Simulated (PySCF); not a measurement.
# C3H9NOSi2: what the fields show

Input file:

```
{"job": {"kind": "uv", "xc": "CAM-B3LYP", "basis": "def2-SVPD", "nstates": 8, "ntriplets": 3}, "charge": 0, "multiplicity": 1}
O     -0.651653    -2.165126     1.105343
Si    -0.337440    -0.784511     0.289280
N      1.380856    -0.773901     0.219683
Si     2.443222     0.503542    -0.264024
C     -1.363192    -0.305625    -1.228457
C     -1.862089     0.787993    -0.650620
C     -1.266853     0.842376     0.731159
H     -1.557810    -2.421568     1.251761
H      1.806404    -1.601525     0.602817
H      3.594942    -0.130412    -0.910340
H      1.696723     1.359163    -1.182195
H      2.891452     1.279431     0.901068
H     -1.561117    -0.649130    -2.231684
H     -2.550495     1.515862    -1.052917
H     -0.653946     1.728991     0.885385
H     -2.016603     0.823383     1.522332
```

Run with:

```sh
OMP_NUM_THREADS=1 python probes_run.py task.json out
```

Geometry: GFN2-xTB.

Method: PySCF, CAM-B3LYP/def2-SVPD, SCF density, gas phase.

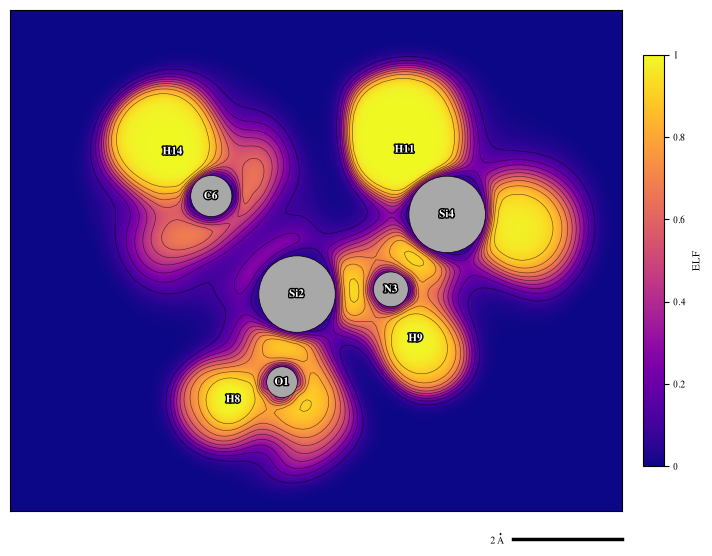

Figure 1. ELF on the plane of atoms Si2, O1 and H8. Grey discs cover the atomic cores.

Q: Describe what can be read from this map.

A: The section cuts through O, Si, N, C and H sites.
Si–O (1.63 Å): the ELF peaks at about 0.90 between the atoms; a polar covalent bond.
Si–N (1.72 Å): the ELF peaks at about 0.90 between the atoms; a polar covalent bond.
O–H (0.95 Å): the ELF climbs to about 1 towards the hydrogen, as it does in any bond to H; a covalent bond by its length.
N–H (1.01 Å): the ELF climbs to about 1 towards the hydrogen: an ordinary covalent bond to hydrogen.
The ELF also peaks beside O1, away from the bonds: lone-pair regions.

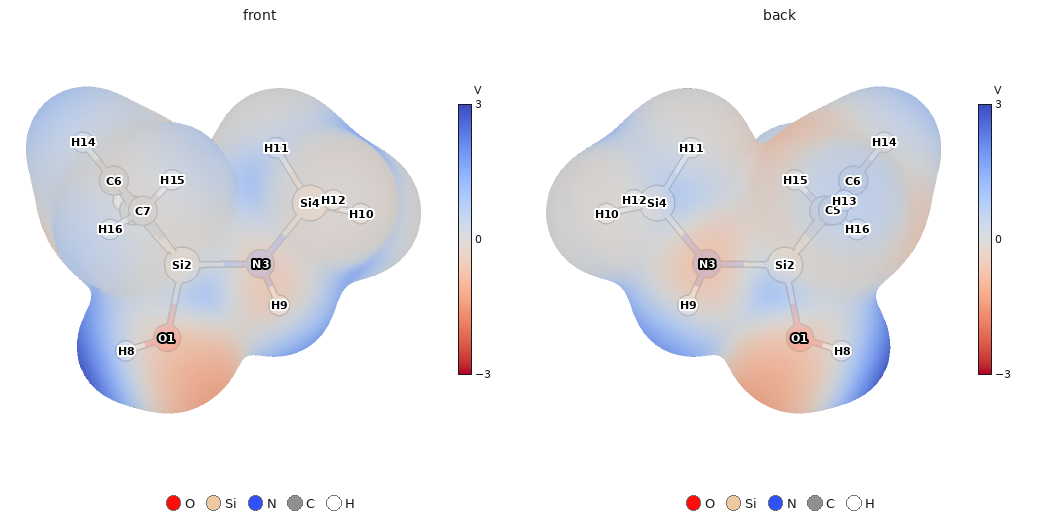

Figure 2. The electrostatic potential painted on the density surface at 0.002 e/bohr³, seen from the front and from behind; the colour scale runs from red (negative) to blue (positive).

Q: Which sites attract a positive test charge, and which a negative one?

A: A positive charge is drawn to the negative regions and a negative charge to the positive ones. The most negative region (about −1.2 V) lies over O1, the most positive (about +2.5 V) over H8. O1 is a likely acceptor of a hydrogen bond.

Q: How polar is the molecule by this calculation?

A: Its dipole moment is 0.98 D.

Time and hardware: the TDDFT CAM-B3LYP/def2-SVPD run behind this (16 atoms in its input) took 62 s of wall time on one thread of AMD EPYC 7R43, with a peak memory of 1 GiB. The host was shared with other jobs.
